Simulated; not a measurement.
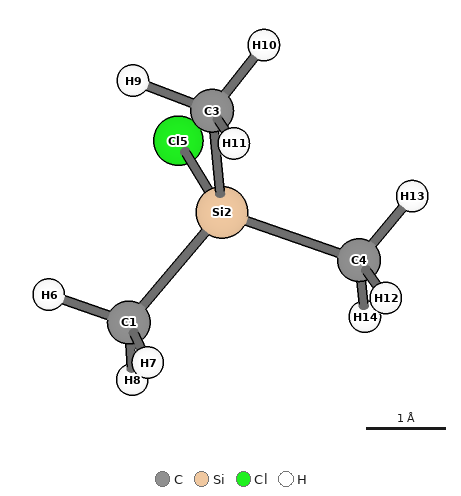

The structure as given in the input (ball-and-stick view, seen at a tilt; atoms are numbered from 1 in the order of the input).

## Frequency calculation of C₃H₉ClSi

The run: frequency calculation of C₃H₉ClSi, SMILES C[Si](C)(C)Cl. Method and program: HF/STO-3G, RHF.

The geometry was optimised with HF/STO-3G. Figures and captions count atoms from 1; the log counts them from 0 in places.

Output:
```
Functional definition: HF
  name "HF"
  exchange = exact_x
  correlation = 0
582 factors; integrals over basis functions are off by at most 1.5e-5 eV
mean field evaluation 1: about -23339.7512 eV, gradient 1.6e1 eV
mean field evaluation 2: about -23339.8636 eV, gradient 1.6e1 eV
mean field evaluation 4: about -23341.1271 eV, gradient 6.9e-1 eV
mean field evaluation 8: about -23341.1291 eV, gradient 9.2e-6 eV
mean field -23341.12906970 eV, -857.7706721258 hartree, gradient 1.4e-5 eV, S^2 0.000000; 0 other end points of the search recorded, 0 dependent functions left out
the calculation of the forces begins
reference -23341.12906970 eV, -857.7706721258 hartree; 29, 29 occupied and 13, 13 virtual orbitals, 582 factors
these checks for a lower state are left out or cut short: stability, starts, cluster_reference, orbital_swaps, neighbouring_geometries, increment
582 factors; integrals over basis functions are off by at most 1.5e-5 eV
mean field evaluation 16: about -23341.1289 eV, gradient 2.1e-6 eV
mean field -23341.12887836 eV, -857.7706650943 hartree, gradient 2.1e-6 eV, S^2 0.000000; 0 other end points of the search recorded, 0 dependent functions left out
[... from here on the field's lines of each further geometry are left out, up to the last ...]
the calculation of the forces begins
reference -23341.12896241 eV, -857.7706681830 hartree; 29, 29 occupied and 13, 13 virtual orbitals, 582 factors
these checks for a lower state are left out or cut short: stability, starts, cluster_reference, orbital_swaps, neighbouring_geometries, increment
582 factors; integrals over basis functions are off by at most 1.5e-5 eV
mean field -23341.12896361 eV, -857.7706682274 hartree, gradient 2.1e-6 eV, S^2 0.000000; 0 other end points of the search recorded, 0 dependent functions left out
the calculation of the forces begins
reference -23341.12896361 eV, -857.7706682274 hartree; 29, 29 occupied and 13, 13 virtual orbitals, 582 factors
Total energy: -23341.12906970 eV, -857.7706721258 hartree
Atom 0 at    -1.677377     0.559046     0.221455 Å, force     0.000906    -0.000053    -0.000258 eV/Å
Atom 1 at     0.107200     0.304937    -0.230360 Å, force    -0.000042    -0.000090     0.000060 eV/Å
Atom 2 at     1.205416     0.336524     1.268421 Å, force    -0.000582     0.000027    -0.000721 eV/Å
Atom 3 at     0.348762    -1.246028    -1.225135 Å, force    -0.000124     0.000825     0.000471 eV/Å
Atom 4 at     0.674565     1.918853    -1.449560 Å, force    -0.000132    -0.000370     0.000283 eV/Å
Atom 5 at    -1.818497     1.486683     0.760123 Å, force    -0.000220     0.000006    -0.000001 eV/Å
Atom 6 at    -2.025862    -0.248440     0.853183 Å, force    -0.000054     0.000031     0.000033 eV/Å
Atom 7 at    -2.305848     0.586932    -0.658792 Å, force    -0.000194     0.000023     0.000086 eV/Å
Atom 8 at     1.094868     1.262143     1.817600 Å, force     0.000143    -0.000043     0.000153 eV/Å
Atom 9 at     2.247240     0.234750     0.994870 Å, force     0.000154     0.000045     0.000175 eV/Å
Atom 10 at     0.956149    -0.478224     1.936709 Å, force     0.000065     0.000015     0.000015 eV/Å
Atom 11 at     0.070537    -2.115552    -0.642834 Å, force    -0.000009    -0.000047    -0.000045 eV/Å
Atom 12 at     1.381525    -1.363943    -1.525274 Å, force     0.000019    -0.000195    -0.000119 eV/Å
Atom 13 at    -0.258668    -1.237683    -2.120426 Å, force     0.000069    -0.000174    -0.000132 eV/Å
Dipole moment:    -0.190448    -0.541743     0.409249 e Å
Vibrations: 130.02 142.08 142.12 206.71 206.72 259.07 273.05 273.05 582.81 782.94 898.66 898.66 969.86 1020.51 1020.51 1121.28 1122.16 1122.16 1672.26 1672.26 1682.34 1832.21 1835.55 1835.56 1836.75 1836.76 1840.86 3572.53 3572.54 3572.81 3751.43 3751.44 3752.22 3759.53 3760.50 3760.51 cm⁻¹, zero-point energy 3.748689 eV
```

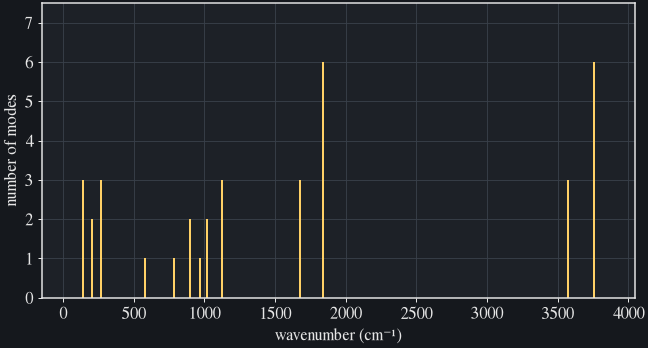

Harmonic vibrational wavenumbers from the force constants; neighbouring modes closer than 17 cm⁻¹ are counted in one stick. 36 modes from 130 to 3761 cm⁻¹, none imaginary.

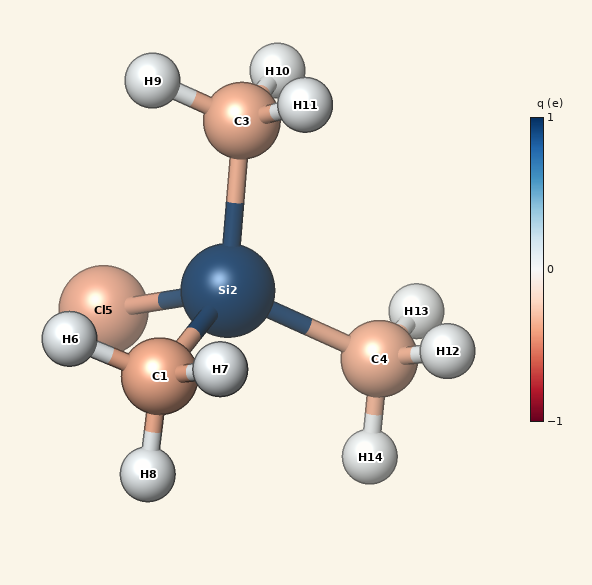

Mulliken charges, as the colour of each atom (ball-and-stick view, seen at a tilt; atoms are numbered from 1 in the order of the input). By element: C −0.38, Si +0.99, Cl −0.43 and H +0.06 to +0.07 e.

The run was set up as follows.

The input:
```yaml
crystal:
  periodic: [false, false, false]
  atoms:
    - symbol: C
      position_ang: [-1.677377, 0.559046, 0.221455]
    - symbol: Si
      position_ang: [0.107200, 0.304937, -0.230360]
    - symbol: C
      position_ang: [1.205416, 0.336524, 1.268421]
    - symbol: C
      position_ang: [0.348762, -1.246028, -1.225135]
    - symbol: Cl
      position_ang: [0.674565, 1.918853, -1.449560]
    - symbol: H
      position_ang: [-1.818497, 1.486683, 0.760123]
    - symbol: H
      position_ang: [-2.025862, -0.248440, 0.853183]
    - symbol: H
      position_ang: [-2.305848, 0.586932, -0.658792]
    - symbol: H
      position_ang: [1.094868, 1.262143, 1.817600]
    - symbol: H
      position_ang: [2.247240, 0.234750, 0.994870]
    - symbol: H
      position_ang: [0.956149, -0.478224, 1.936709]
    - symbol: H
      position_ang: [0.070537, -2.115552, -0.642834]
    - symbol: H
      position_ang: [1.381525, -1.363943, -1.525274]
    - symbol: H
      position_ang: [-0.258668, -1.237683, -2.120426]
basis:
  gaussian: {orbitals: STO-3G}
hamiltonian: {xc: hf}
phonons: {temperatures: {t_min: 298.15, t_max: 298.15, t_step: 1}}
```

Launch command:
```bash
dft run input.yaml --threads 1 --pin off --max-ram 3480MiB --events-out events.jsonl --progress --plain --runs-dir runs
```

Summary:

| quantity | value |
| --- | --- |
| outcome | converged |
| total energy | −857.770672 hartree |
| basis functions | 42 |
| largest force | 0.001 eV/Å |
| zero-point energy | 0.137762 hartree |
| dipole moment | 3.39 D |
| wavenumbers, lowest and highest | 130 and 3761 cm⁻¹ |
| hardware | 1 thread of Arm Neoverse V1, 24 GiB of memory available, shared host |
| wall time | 76 s |
| peak memory | 0.094 GiB |
